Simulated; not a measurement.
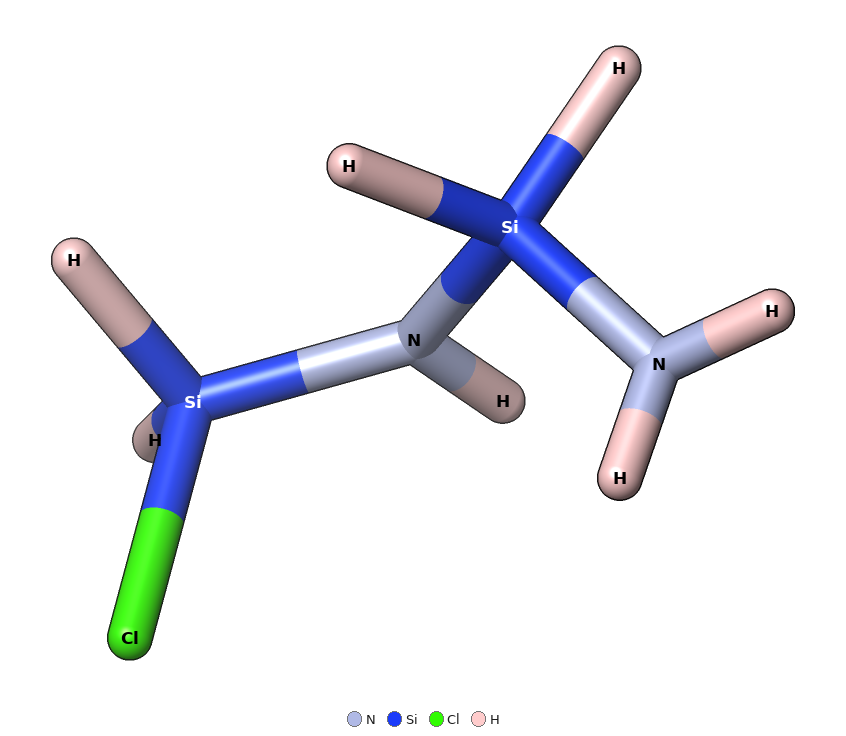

Computed geometry: PBE0-D4/def2-TZVP optimisation. No frequency run is at hand to confirm it as a minimum. Program: an electronic-structure code.

Compare HOMO–LUMO gap (eV) at these levels: B3LYP-D4/def2-TZVPP; PBE-D4/def2-TZVPP; PBE0-D4/def2-TZVPP; r2SCAN-D4/def2-TZVPP; ωB97M-V/def2-TZVPP; ωB97X-V/def2-TZVPP.

```json
{"level": "B3LYP-D4/def2-TZVPP", "HOMO–LUMO gap (eV)": "7.55"}
{"level": "PBE-D4/def2-TZVPP", "HOMO–LUMO gap (eV)": "5.77"}
{"level": "PBE0-D4/def2-TZVPP", "HOMO–LUMO gap (eV)": "8.01"}
{"level": "r2SCAN-D4/def2-TZVPP", "HOMO–LUMO gap (eV)": "6.48"}
{"level": "ωB97M-V/def2-TZVPP", "HOMO–LUMO gap (eV)": "11.96"}
{"level": "ωB97X-V/def2-TZVPP", "HOMO–LUMO gap (eV)": "12.43"}
```

Cost: 6 timed runs behind this (inputs of 12 atoms) took 3.4 to 17 s of wall time each (median 7 s), on 4 threads of Arm Neoverse V1. The hosts were shared, and the program was a development build.
